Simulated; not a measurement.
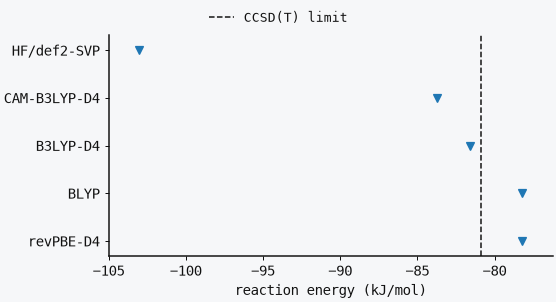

Electronic reaction energy of BHCl₂ (ClBCl) + CH₄AlFO₂ (C[O][Al]([OH])[F]) → BH₂OCl (OBCl) + CH₃AlClFO (C[O][Al]([F])[Cl]) (SMILES in brackets) at several levels (functionals in def2-TZVPP unless a basis is named), isolated molecules at PBE0-D4 triple-zeta geometries, minima by their frequencies, no zero-point or thermal terms. The line is frozen-core CCSD(T) at the basis limit (MP2 extrapolated from triple and quadruple zeta, plus CCSD(T) less MP2 in a smaller set). No dispersion term is added to BLYP. The distance of HF/def2-SVP to the limit includes basis error.

Which level comes closest to the line (CCSD(T) limit), and which misses most?

Closest B3LYP-D4 (−81.6 kJ/mol), against −80.9 kJ/mol; farthest HF/def2-SVP (−103.0 kJ/mol).

What range do the values span, the line included?

From −103.0 kJ/mol (HF/def2-SVP) to −78.2 kJ/mol (revPBE-D4).

Known limits of this run: one conformer of each flexible molecule.
